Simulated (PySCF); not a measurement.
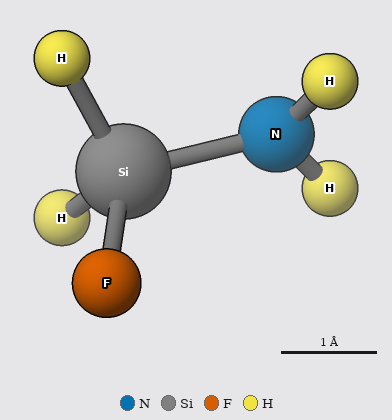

Figure 1. The structure (ball-and-stick view, seen at an oblique angle). Bond lengths as drawn: F–Si 1.60 Å, H–N 1.01 Å, H–Si 1.48 Å and N–Si 1.70 Å.

# SiNH$_{4}$F: localise calculation

- system: SiNH$_{4}$F
- method: AM05/cc-pVTZ, RKS, COSMO solvent water (PySCF 2.14.0)

The run did not end well. The geometry comes from this level: PBE0-D4/def2-TZVP.

### Input (calc.py)
```python
import numpy
from pyscf import gto, dft, lo, solvent

system = gto.Mole()
system.atom = '''
N     -1.439026     0.640617    -1.181457
Si     1.003634    -0.218641     0.705624
F      0.973398    -3.125418     1.568095
H     -1.486459     0.198610    -3.030365
H     -3.178897     0.970374    -0.488305
H      0.861526     1.277833     3.062679
H      3.381476     0.128501    -0.722442
'''
system.max_memory = 1860
system.unit = 'bohr'
system.basis = 'cc-pvtz'
system.spin = 0
system.verbose = 3
system.build()

calc0 = dft.RKS(system, xc='gga_x_am05,gga_c_am05')
calc0 = calc0.density_fit(auxbasis='def2-universal-jfit')
calc0 = calc0.PCM()
calc0.with_solvent.method = 'COSMO'
calc0.with_solvent.eps = 78.3553  # water
calc0.conv_tol = 1e-05
calc0.max_cycle = 77
calc0.diis = False
calc0.kernel()

e_final = calc0.e_tot
print('E(%s) = %.9f' % ('AM05', e_final))
occ = calc0.mo_coeff[:, 0:system.nelec[0]]
loc = lo.ibo.ibo(system, occ)
r1 = numpy.einsum('xij,ip,jp->px', system.intor('int1e_r'), loc, loc)
spread = numpy.einsum('ij,ip,jp->p', system.intor('int1e_r2'), loc, loc) - (r1 ** 2).sum(1)
centres = r1 * 0.529177
print('orbital  centre (A)  spread (bohr^2)')
for i, (c, s) in enumerate(zip(centres, spread), 1):
    print('%3d %9.4f %9.4f %9.4f %9.4f' % (i, *c, s))
```

Hardware: 1 thread of Arm Neoverse V1, 24 GiB of memory available, shared host.

Run as:
```bash
OMP_NUM_THREADS=1 python calc.py
```

### Output
```
WARN: PCM is an experimental feature. It is still in testing.
Features and APIs may be changed in the future.

SCF not converged.
SCF energy = -326.967009062532
E(AM05) = -326.967009063
 Iterative localization: IB/P4/2x2, 7 iter; Final gradient 5.54e-11
orbital  centre (A)  spread (bohr^2)
  1   -0.0792   -1.6542    0.4343    7.3223
  2    0.5145   -1.6576    0.8305    0.0650
  3   -0.7726    0.3408   -0.6331    0.1647
  4    0.3203   -1.7938    0.7427    0.6225
  5    0.6849   -1.7141    0.9610    0.8125
  6    0.5061   -1.7362    0.8488    1.1148
  7    0.5133   -1.6873    0.8387    1.1048
  8   -0.8498    0.2986   -0.6717    2.3316
  9   -0.8142    0.3437   -0.6614    1.0180
 10   -0.7532    0.5360   -0.6799    1.5502
 11   -0.8793    0.0741   -0.6232    1.7879
 12   -1.6990    0.5021   -0.3249    1.9895
 13   -0.8543    0.1169   -1.5935    1.9898
 14    0.5257   -0.1373    0.3763    0.3212
 15    0.6246   -1.8606    0.9655    5.9342
 16    0.4862   -1.8499    0.8699    4.0207
 17   -1.0256    0.0701   -0.7192    9.7444
```

### Outcome

```tsv
quantity	value
outcome	not converged
total energy	−326.967009 hartree
solvation energy	−5.558205 hartree
basis functions	150
HOMO	−2.14 eV
LUMO	−0.32 eV
dipole moment	88.12 D
wall time	3.4 min
peak memory	0.58 GiB
```

Settings chosen away from the usual ones: tied set to false; conv set to 1e-05; basis set to cc-pVTZ (from aug-pc-2); solver set to none (from DIIS); max_iter set to 77. The run did not converge. Its last values are not results.
